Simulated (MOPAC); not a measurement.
**Geometry relaxation, with input and output: CH$_{8}$N$_{2}$Si$_{2}$ (part 1 of 2)**

System: CH$_{8}$N$_{2}$Si$_{2}$.
Method: PM6-DH2X, closed shell, dispersion DH2X (MOPAC 23.2.5).

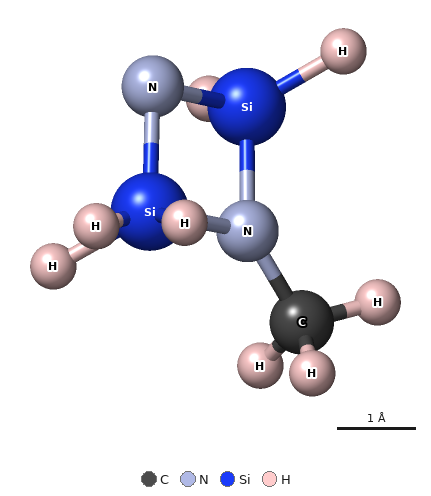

The structure as given in the input (ball-and-stick view, seen at a tilt).

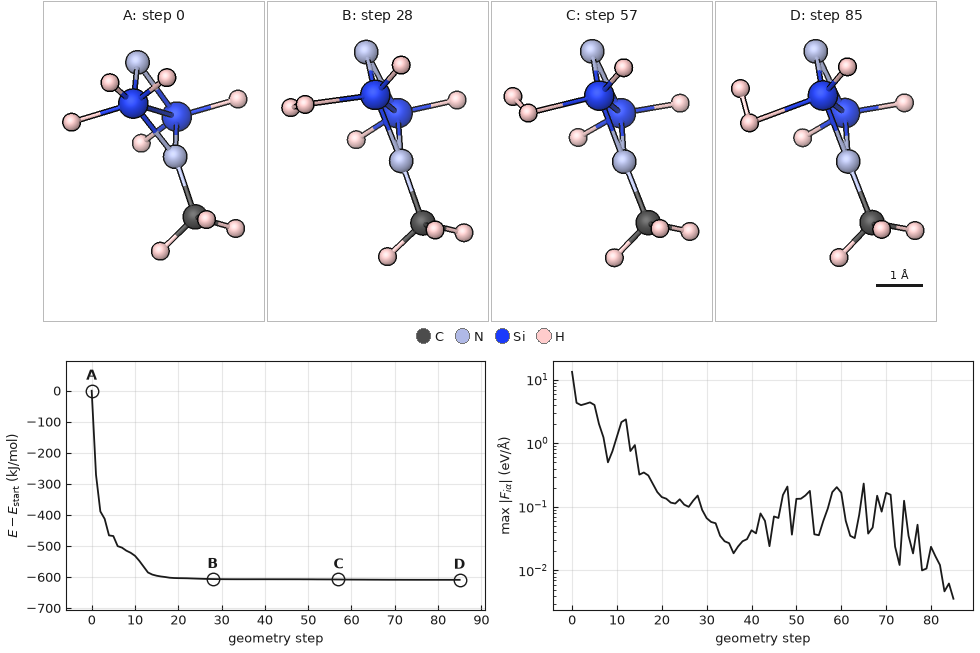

Frames of the relaxation (ball-and-stick view, seen at a tilt) above the curves, on which the letters mark them (steps are counted from 0).

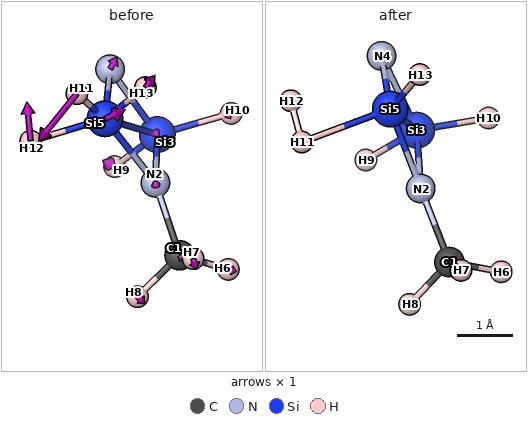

Before (left) and after (right) the relaxation, at one scale (ball-and-stick view, seen at a tilt). The pink arrows give the displacements, at true length. The atom that moves furthest after the best rigid fit is H11 (1.16 Å). Largest moves by element: H 1.16 Å, Si 0.46 Å, N 0.28 Å, C 0.17 Å. Among the contacts that change: Si5–H11 1.057 → 1.868 Å, H11–H12 1.286 → 0.806 Å, Si5–H12 1.463 → 1.895 Å, Si3–Si5 2.609 → 2.208 Å. Bonds break: Si5–H11 (1.06 → 1.87 Å), Si5–H12 (1.46 → 1.89 Å). Among the angles that change: N2–Si5–H11 160.5° → 98.8°, H11–Si5–H13 59.5° → 98.4°, Si3–Si5–H11 157.9° → 120.3°. Over 85 geometry steps the energy falls by 608.9 kJ/mol. Largest force component: 13 eV/Å at the start, 0.0036 eV/Å at the end. (Atoms are counted from 1 in the order of the input.)

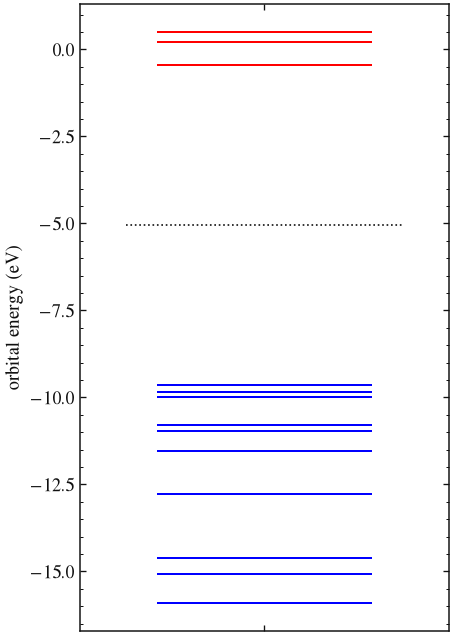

Orbital energies near the frontier; the dotted line parts filled from empty levels, and levels within 0.02 eV of each other stand side by side. Highest filled −9.63 eV, lowest empty −0.44 eV, 9.19 eV apart.

These pictures come from the run below.

Input (calc.mop)
```
pm6-dh2x cycles=200 charge=0 gnorm=0.2 threads=1 aux(precision=6)


C     -1.075070 1     0.960130 1     1.183190 1
N     -0.284620 1     0.177120 1     0.280450 1
Si    -0.302740 1     0.057550 1    -1.458490 1
N      1.069690 1    -0.975900 1    -1.186270 1
Si     1.130230 1    -0.806140 1     0.543940 1
H     -2.091350 1     1.067030 1     0.799300 1
H     -1.123580 1     0.475660 1     2.160270 1
H     -0.661580 1     1.966670 1     1.326620 1
H      0.012310 1     1.291120 1    -2.178500 1
H     -1.493380 1    -0.610340 1    -1.980410 1
H      1.910253 1    -1.316085 1     1.041737 1
H      2.311380 1    -0.094640 1     1.031980 1
H      0.854740 1    -2.025400 1     1.301300 1
```

Run as:
```bash
mopac calc.mop
```

Log
```
MOPAC v23.2.5
PM6-DH2X CALCULATION RESULTS

 *  PM6-DH2X   - CORRECT DISPERSION, HALOGEN AND HYDROGEN BOND TERMS USING PM6-DH2X
 *
 *
 *
 *                 CHARGE ON SYSTEM = 0
 *
 *
 *
 *  THREADS=1  - MULTI-THREADING NOT USED
 *  CYCLES=    - DO A MAXIMUM OF 200 STEPS
 *  GNORM      - EXIT WHEN GRADIENT NORM DROPS BELOW 0.200
 *  AUX        - OUTPUT AUXILIARY INFORMATION
pm6-dh2x cycles=200 charge=0 gnorm=0.2 threads=1 aux(precision=6)

   ATOM   CHEMICAL          X               Y               Z
  NUMBER   SYMBOL      (ANGSTROMS)     (ANGSTROMS)     (ANGSTROMS)

     1       C         -1.07507000  *   0.96013000  *   1.18319000  *
     2       N         -0.28462000  *   0.17712000  *   0.28045000  *
     3      Si         -0.30274000  *   0.05755000  *  -1.45849000  *
     4       N          1.06969000  *  -0.97590000  *  -1.18627000  *
     5      Si          1.13023000  *  -0.80614000  *   0.54394000  *
     6       H         -2.09135000  *   1.06703000  *   0.79930000  *
     7       H         -1.12358000  *   0.47566000  *   2.16027000  *
     8       H         -0.66158000  *   1.96667000  *   1.32662000  *
     9       H          0.01231000  *   1.29112000  *  -2.17850000  *
    10       H         -1.49338000  *  -0.61034000  *  -1.98041000  *
    11       H          1.91025300  *  -1.31608500  *   1.04173700  *
    12       H          2.31138000  *  -0.09464000  *   1.03198000  *
    13       H          0.85474000  *  -2.02540000  *   1.30130000  *

          CARTESIAN COORDINATES

    NO.       ATOM           X           Y           Z

     1         C         -1.0751      0.9601      1.1832
     2         N         -0.2846      0.1771      0.2805
     3        Si         -0.3027      0.0576     -1.4585
     4         N          1.0697     -0.9759     -1.1863
     5        Si          1.1302     -0.8061      0.5439
     6         H         -2.0913      1.0670      0.7993
     7         H         -1.1236      0.4757      2.1603
     8         H         -0.6616      1.9667      1.3266
     9         H          0.0123      1.2911     -2.1785
    10         H         -1.4934     -0.6103     -1.9804
    11         H          1.9103     -1.3161      1.0417
    12         H          2.3114     -0.0946      1.0320
    13         H          0.8547     -2.0254      1.3013

           Empirical Formula: C H8 N2 Si2  =    13 atoms

      MOLECULAR POINT GROUP   :   C1

      RHF CALCULATION, NO. OF DOUBLY OCCUPIED LEVELS = 15

          Geometry optimization using EF

          *********************************************
          *                                           *
          *                 WARNING                   *
          *                                           *
          *********************************************

          Dispersion parameters missing for Silicon

          *********************************************
          *                                           *
          *              END OF WARNING               *
          *                                           *
          *********************************************

          DIAGONAL MATRIX USED AS START HESSIAN

 CYCLE:     1 TIME:   0.016 TIME LEFT:  2.00D  GRAD.:   515.109 HEAT:  113.3472
 CYCLE:     2 TIME:   0.008 TIME LEFT:  2.00D  GRAD.:   215.305 HEAT:  48.64339
 CYCLE:     3 TIME:   0.008 TIME LEFT:  2.00D  GRAD.:   207.226 HEAT:  20.49026
 CYCLE:     4 TIME:   0.008 TIME LEFT:  2.00D  GRAD.:   233.297 HEAT:  14.70810
 CYCLE:     5 TIME:   0.016 TIME LEFT:  2.00D  GRAD.:   163.376 HEAT:  2.012859
 CYCLE:     6 TIME:   0.008 TIME LEFT:  2.00D  GRAD.:   199.365 HEAT:  1.515337
 CYCLE:     7 TIME:   0.008 TIME LEFT:  2.00D  GRAD.:    76.405 HEAT: -6.244102
 CYCLE:     8 TIME:   0.008 TIME LEFT:  2.00D  GRAD.:    82.366 HEAT: -7.411272
 CYCLE:     9 TIME:   0.008 TIME LEFT:  2.00D  GRAD.:    25.735 HEAT: -9.736923
 CYCLE:    10 TIME:   0.008 TIME LEFT:  2.00D  GRAD.:    42.740 HEAT: -11.35768
 CYCLE:    11 TIME:   0.008 TIME LEFT:  2.00D  GRAD.:    69.044 HEAT: -13.67865
 CYCLE:    12 TIME:   0.008 TIME LEFT:  2.00D  GRAD.:   112.572 HEAT: -17.56736
 CYCLE:    13 TIME:   0.008 TIME LEFT:  2.00D  GRAD.:   102.403 HEAT: -22.05052
 CYCLE:    14 TIME:   0.008 TIME LEFT:  2.00D  GRAD.:    45.598 HEAT: -26.52228
 CYCLE:    15 TIME:   0.008 TIME LEFT:  2.00D  GRAD.:    43.449 HEAT: -28.14436
 CYCLE:    16 TIME:   0.008 TIME LEFT:  2.00D  GRAD.:    22.827 HEAT: -29.02400
 CYCLE:    17 TIME:   0.008 TIME LEFT:  2.00D  GRAD.:    15.637 HEAT: -29.61721
 CYCLE:    18 TIME:   0.008 TIME LEFT:  2.00D  GRAD.:    16.408 HEAT: -30.03396
 CYCLE:    19 TIME:   0.008 TIME LEFT:  2.00D  GRAD.:    12.021 HEAT: -30.55775
 CYCLE:    20 TIME:   0.000 TIME LEFT:  2.00D  GRAD.:     9.984 HEAT: -30.79317
 CYCLE:    21 TIME:   0.008 TIME LEFT:  2.00D  GRAD.:     7.745 HEAT: -30.88646
 CYCLE:    22 TIME:   0.008 TIME LEFT:  2.00D  GRAD.:     6.824 HEAT: -30.93301
 CYCLE:    23 TIME:   0.008 TIME LEFT:  2.00D  GRAD.:     6.846 HEAT: -30.99218
 CYCLE:    24 TIME:   0.008 TIME LEFT:  2.00D  GRAD.:     7.859 HEAT: -31.11274
 CYCLE:    25 TIME:   0.008 TIME LEFT:  2.00D  GRAD.:     7.983 HEAT: -31.22113
 CYCLE:    26 TIME:   0.008 TIME LEFT:  2.00D  GRAD.:     7.109 HEAT: -31.34091
 CYCLE:    27 TIME:   0.008 TIME LEFT:  2.00D  GRAD.:     6.694 HEAT: -31.44621
 CYCLE:    28 TIME:   0.008 TIME LEFT:  2.00D  GRAD.:     6.314 HEAT: -31.52959
 CYCLE:    29 TIME:   0.000 TIME LEFT:  2.00D  GRAD.:     6.501 HEAT: -31.60379
 CYCLE:    30 TIME:   0.008 TIME LEFT:  2.00D  GRAD.:     4.923 HEAT: -31.65317
 CYCLE:    31 TIME:   0.016 TIME LEFT:  2.00D  GRAD.:     4.211 HEAT: -31.68528
 CYCLE:    32 TIME:   0.000 TIME LEFT:  2.00D  GRAD.:     3.325 HEAT: -31.70964
 CYCLE:    33 TIME:   0.016 TIME LEFT:  2.00D  GRAD.:     2.342 HEAT: -31.72920
 CYCLE:    34 TIME:   0.008 TIME LEFT:  2.00D  GRAD.:     1.568 HEAT: -31.74036
 CYCLE:    35 TIME:   0.008 TIME LEFT:  2.00D  GRAD.:     1.293 HEAT: -31.74586
 CYCLE:    36 TIME:   0.008 TIME LEFT:  2.00D  GRAD.:     1.182 HEAT: -31.74803
 CYCLE:    37 TIME:   0.016 TIME LEFT:  2.00D  GRAD.:     1.057 HEAT: -31.74847
 CYCLE:    38 TIME:   0.008 TIME LEFT:  2.00D  GRAD.:     1.087 HEAT: -31.74785
 CYCLE:    39 TIME:   0.008 TIME LEFT:  2.00D  GRAD.:     1.285 HEAT: -31.74724
 CYCLE:    40 TIME:   0.008 TIME LEFT:  2.00D  GRAD.:     1.602 HEAT: -31.74689
 CYCLE:    41 TIME:   0.008 TIME LEFT:  2.00D  GRAD.:     2.372 HEAT: -31.74631
 CYCLE:    42 TIME:   0.016 TIME LEFT:  2.00D  GRAD.:     2.163 HEAT: -31.74881
 CYCLE:    43 TIME:   0.008 TIME LEFT:  2.00D  GRAD.:     3.480 HEAT: -31.75044
 CYCLE:    44 TIME:   0.008 TIME LEFT:  2.00D  GRAD.:     2.485 HEAT: -31.75687
 CYCLE:    45 TIME:   0.008 TIME LEFT:  2.00D  GRAD.:     1.470 HEAT: -31.75890
 CYCLE:    46 TIME:   0.016 TIME LEFT:  2.00D  GRAD.:     3.133 HEAT: -31.75978
 CYCLE:    47 TIME:   0.008 TIME LEFT:  2.00D  GRAD.:     3.250 HEAT: -31.76374
 CYCLE:    48 TIME:   0.008 TIME LEFT:  2.00D  GRAD.:     6.141 HEAT: -31.76910
 CYCLE:    49 TIME:   0.016 TIME LEFT:  2.00D  GRAD.:     7.002 HEAT: -31.77653
 CYCLE:    50 TIME:   0.008 TIME LEFT:  2.00D  GRAD.:     1.778 HEAT: -31.79674
 CYCLE:    51 TIME:   0.008 TIME LEFT:  2.00D  GRAD.:     5.186 HEAT: -31.80481
 CYCLE:    52 TIME:   0.008 TIME LEFT:  2.00D  GRAD.:     5.323 HEAT: -31.81453
 CYCLE:    53 TIME:   0.008 TIME LEFT:  2.00D  GRAD.:     5.995 HEAT: -31.84749
 CYCLE:    54 TIME:   0.016 TIME LEFT:  2.00D  GRAD.:     6.425 HEAT: -31.85320
 CYCLE:    55 TIME:   0.008 TIME LEFT:  2.00D  GRAD.:     2.040 HEAT: -31.86760
 CYCLE:    56 TIME:   0.008 TIME LEFT:  2.00D  GRAD.:     1.845 HEAT: -31.87885
 CYCLE:    57 TIME:   0.008 TIME LEFT:  2.00D  GRAD.:     2.699 HEAT: -31.89437
 CYCLE:    58 TIME:   0.008 TIME LEFT:  2.00D  GRAD.:     3.588 HEAT: -31.91555
 CYCLE:    59 TIME:   0.008 TIME LEFT:  2.00D  GRAD.:     5.999 HEAT: -31.95189
 CYCLE:    60 TIME:   0.008 TIME LEFT:  2.00D  GRAD.:     7.178 HEAT: -31.99079
 CYCLE:    61 TIME:   0.023 TIME LEFT:  2.00D  GRAD.:     6.839 HEAT: -32.00157
 CYCLE:    62 TIME:   0.008 TIME LEFT:  2.00D  GRAD.:     3.191 HEAT: -32.01527
 CYCLE:    63 TIME:   0.008 TIME LEFT:  2.00D  GRAD.:     2.042 HEAT: -32.02733
 CYCLE:    64 TIME:   0.000 TIME LEFT:  2.00D  GRAD.:     1.645 HEAT: -32.04309
 CYCLE:    65 TIME:   0.008 TIME LEFT:  2.00D  GRAD.:     2.741 HEAT: -32.06318
 CYCLE:    66 TIME:   0.008 TIME LEFT:  2.00D  GRAD.:     8.590 HEAT: -32.07815
 CYCLE:    67 TIME:   0.008 TIME LEFT:  2.00D  GRAD.:     2.110 HEAT: -32.08866
 CYCLE:    68 TIME:   0.008 TIME LEFT:  2.00D  GRAD.:     2.076 HEAT: -32.10794
 CYCLE:    69 TIME:   0.016 TIME LEFT:  2.00D  GRAD.:     5.745 HEAT: -32.12431
 CYCLE:    70 TIME:   0.000 TIME LEFT:  2.00D  GRAD.:     3.389 HEAT: -32.13282
 CYCLE:    71 TIME:   0.008 TIME LEFT:  2.00D  GRAD.:     7.031 HEAT: -32.13803
 CYCLE:    72 TIME:   0.016 TIME LEFT:  2.00D  GRAD.:     6.319 HEAT: -32.14175
 CYCLE:    73 TIME:   0.016 TIME LEFT:  2.00D  GRAD.:     1.173 HEAT: -32.15375
 CYCLE:    74 TIME:   0.000 TIME LEFT:  2.00D  GRAD.:     0.726 HEAT: -32.15723
 CYCLE:    75 TIME:   0.008 TIME LEFT:  2.00D  GRAD.:     5.364 HEAT: -32.16219
 CYCLE:    76 TIME:   0.008 TIME LEFT:  2.00D  GRAD.:     1.486 HEAT: -32.16896
 CYCLE:    77 TIME:   0.008 TIME LEFT:  2.00D  GRAD.:     0.825 HEAT: -32.17369
 CYCLE:    78 TIME:   0.016 TIME LEFT:  2.00D  GRAD.:     2.213 HEAT: -32.17659
 CYCLE:    79 TIME:   0.008 TIME LEFT:  2.00D  GRAD.:     0.529 HEAT: -32.17809
 CYCLE:    80 TIME:   0.008 TIME LEFT:  2.00D  GRAD.:     0.563 HEAT: -32.17857
 CYCLE:    81 TIME:   0.000 TIME LEFT:  2.00D  GRAD.:     1.147 HEAT: -32.18054
 CYCLE:    82 TIME:   0.008 TIME LEFT:  2.00D  GRAD.:     0.770 HEAT: -32.18267
 CYCLE:    83 TIME:   0.008 TIME LEFT:  2.00D  GRAD.:     0.637 HEAT: -32.18448
 CYCLE:    84 TIME:   0.008 TIME LEFT:  2.00D  GRAD.:     0.263 HEAT: -32.18965
 CYCLE:    85 TIME:   0.008 TIME LEFT:  2.00D  GRAD.:     0.326 HEAT: -32.18861
 CYCLE:    86 TIME:   0.008 TIME LEFT:  2.00D  GRAD.:     0.192 HEAT: -32.18820

     GRADIENT =  0.19200 IS LESS THAN CUTOFF =  0.20000

 -------------------------------------------------------------------------------
 pm6-dh2x cycles=200 charge=0 gnorm=0.2 threads=1 aux(precision=6)

     GEOMETRY OPTIMISED USING EIGENVECTOR FOLLOWING (EF).
     SCF FIELD WAS ACHIEVED

                              PM6-DH2X CALCULATION

          FINAL HEAT OF FORMATION =        -32.18820 KCAL/MOL =    -134.67541 KJ/MOL

          COSMO AREA              =        142.20 SQUARE ANGSTROMS
          COSMO VOLUME            =        139.72 CUBIC ANGSTROMS

          GRADIENT NORM           =          0.19200          =       0.05325 PER ATOM
          IONIZATION POTENTIAL    =          9.633086 EV
          HOMO LUMO ENERGIES (EV) =         -9.633 -0.437
          NO. OF FILLED LEVELS    =         15
          MOLECULAR WEIGHT        =        104.2586         POINT GROUP:  C1

          MOLECULAR DIMENSIONS (Angstroms)

            Atom       Atom       Distance
            H    12    H     6     5.15455
            H    13    H     9     4.44456
            H     8    H    10     4.15195

          SCF CALCULATIONS        =        100

          WALL-CLOCK TIME         =      0.750 SECONDS
          COMPUTATION TIME        =      0.599 SECONDS

   ATOM   CHEMICAL          X               Y               Z
  NUMBER   SYMBOL      (ANGSTROMS)     (ANGSTROMS)     (ANGSTROMS)

     1       C         -1.20317292  *   1.01104957  *   1.29170003  *
     2       N         -0.28582541  *   0.25159432  *   0.43945041  *
     3      Si         -0.12237280  *   0.05268657  *  -1.37547941  *
     4       N          1.11868383  *  -1.12969016  *  -1.26841085  *
     5      Si          0.87001694  *  -0.95515141  *   0.32003106  *
     6       H         -2.23445865  *   0.99558541  *   0.89018453  *
     7       H         -1.24208120  *   0.59088059  *   2.31271992  *
     8       H         -0.88318555  *   2.06739175  *   1.36506467  *
     9       H          0.33539498  *   1.29004161  *  -1.99409659  *
    10       H         -1.34953303  *  -0.41412420  *  -2.00659215  *
    11       H          2.26062629  *  -0.10977161  *   1.23637941  *
    12       H          2.67979724  *  -0.54901191  *   0.70655468  *
    13       H          0.83779364  *  -2.18480789  *   1.07474514  *

                             CARTESIAN COORDINATES

   1    C       -1.203172918     1.011049572     1.291700029
   2    N       -0.285825407     0.251594324     0.439450411
   3   Si       -0.122372804     0.052686570    -1.375479411
   4    N        1.118683828    -1.129690156    -1.268410852
   5   Si        0.870016940    -0.955151405     0.320031060
   6    H       -2.234458645     0.995585414     0.890184534
   7    H       -1.242081204     0.590880586     2.312719922
   8    H       -0.883185547     2.067391752     1.365064667
   9    H        0.335394985     1.290041611    -1.994096586
  10    H       -1.349533027    -0.414124203    -2.006592154
  11    H        2.260626288    -0.109771611     1.236379406
  12    H        2.679797243    -0.549011905     0.706554683
  13    H        0.837793640    -2.184807894     1.074745141

           Empirical Formula: C H8 N2 Si2  =    13 atoms

      MOLECULAR POINT GROUP   :   C1

                  EIGENVALUES
 -30.75039 -27.82280 -23.54173 -19.44242 -17.02975 -15.91386 -15.08621 -14.60305
 -12.77605 -11.55001 -10.95950 -10.78266  -9.98274  -9.84199  -9.63309  -0.43690
   0.19775   0.48922   0.81118   0.97164   1.12306   1.39300   1.97152   2.34038
   2.42293   2.87898   3.28198   3.80072   4.36789   4.62757   5.05210   5.21396
   5.22238   5.42074   5.51569   5.58146   5.71249   6.16377

              NET ATOMIC CHARGES AND DIPOLE CONTRIBUTIONS

  ATOM NO.   TYPE          CHARGE      No. of ELECS.   s-Pop       p-Pop       d-Pop
    1          C          -0.221193        4.2212     1.07502     3.14617
    2          N          -0.534045        5.5340     1.53314     4.00090
    3         Si           0.349533        3.6505     1.06403     1.47956     1.10688
    4          N          -0.550910        5.5509     1.68408     3.86683
    5         Si           0.331469        3.6685     0.94705     1.27700     1.44448
    6          H           0.142787        0.8572     0.85721
    7          H           0.135469        0.8645     0.86453
    8          H           0.136733        0.8633     0.86327
    9          H          -0.015189        1.0152     1.01519
   10          H          -0.011801        1.0118     1.01180
   11          H           0.107242        0.8928     0.89276
   12          H           0.152462        0.8475     0.84754
   13          H          -0.022558        1.0226     1.02256
 DIPOLE           X         Y         Z       TOTAL
 POINT-CHG.     0.398     1.970     3.366     3.920
 HYBRID         0.128     0.965     1.624     1.894
 SUM            0.526     2.935     4.990     5.813

          ATOMIC ORBITAL ELECTRON POPULATIONS

     Atom    s        px        py        pz      x^2-y^2     xz        z^2       yz        xy
    1  C   1.07502   1.03790   1.06297   1.04530
    2  N   1.53314   1.33452   1.38195   1.28443
    3 Si   1.06403   0.53741   0.53255   0.40960   0.30202   0.21785   0.16481   0.22449   0.19771
    4  N   1.68408   1.28347   1.31368   1.26968
    5 Si   0.94705   0.35337   0.53901   0.38461   0.33190   0.29958   0.25378   0.43355   0.12567
    6  H   0.85721
    7  H   0.86453
    8  H   0.86327
    9  H   1.01519
   10  H   1.01180
   11  H   0.89276
   12  H   0.84754
   13  H   1.02256

 *                    *
 * JOB ENDED NORMALLY *
 *                    *

 TOTAL JOB TIME:             0.76 SECONDS

 == MOPAC DONE ==
```
